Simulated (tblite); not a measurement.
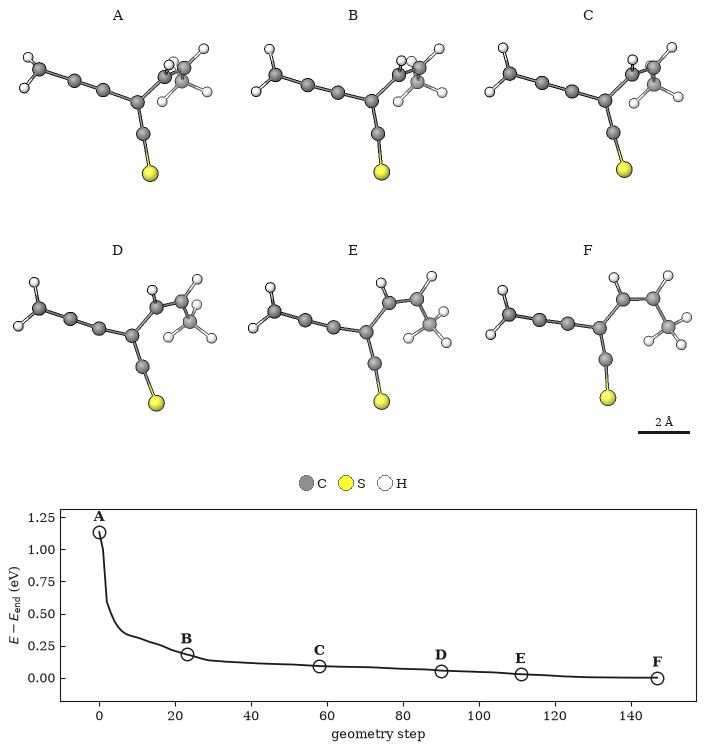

Frames of a relaxation of C₈H₇S (multiplicity 2), marked on the history of the run. Style: ball-and-stick. Shown at a tilt.

All numbers below come from GFN2-xTB geometry optimisation, gas phase (tblite 0.8.0). 

What happens along the run?

Answer. The largest move after the best rigid fit is that of an H atom, 1.93 Å. Largest moves by element: H 1.93 Å, S 0.98 Å, C 0.91 Å. Some distances before and after: C–C 1.480 → 1.333 Å, C–C 1.457 → 1.386 Å, C–S 1.624 → 1.556 Å, C–C 1.287 → 1.339 Å. Among the angles between lasting bonds that change: C–C–H 112.1° → 121.0°, C–C–S 179.4° → 170.8°, C–C–H 112.6° → 120.8°. Among other motions, groups turn about C–C by about 60°, C–C by about 40°. After 147 geometry steps the energy has fallen by 1.135 eV. From step 0 to 23: an H atom moves most (0.64 Å), energy −0.954 eV. From step 23 to 58: an H atom moves most (0.56 Å), energy −0.090 eV. From step 58 to 90: an H atom moves most (0.66 Å), energy −0.035 eV. From step 90 to 111: an H atom moves most (0.55 Å), energy −0.028 eV. From step 111 to 147: the S atom moves most (0.47 Å), energy −0.027 eV.

| step | E − E(0), eV |
| --- | --- |
| 0 | 0.0000 |
| 1 | -0.1373 |
| 2 | -0.5441 |
| 3 | -0.6261 |
| 4 | -0.6949 |
| 5 | -0.7404 |
| 6 | -0.7730 |
| 7 | -0.7935 |
| 8 | -0.8059 |
| 9 | -0.8138 |
| 10 | -0.8218 |
| 17 | -0.8920 |
| 24 | -0.9607 |
| 32 | -1.0067 |
| 39 | -1.0197 |
| 46 | -1.0280 |
| 53 | -1.0356 |
| 60 | -1.0464 |
| 68 | -1.0514 |
| 75 | -1.0593 |
| 82 | -1.0670 |
| 89 | -1.0778 |
| 97 | -1.0862 |
| 104 | -1.0942 |
| 111 | -1.1079 |
| 118 | -1.1167 |
| 125 | -1.1277 |
| 133 | -1.1334 |
| 140 | -1.1348 |
| 147 | -1.1349 |

Run time: the GFN2-xTB geometry optimisation behind this (16 atoms in its input) took 1.2 s on one thread of Arm Neoverse V1, with a peak memory of 0.17 GiB. The host was shared, so the time is rough.
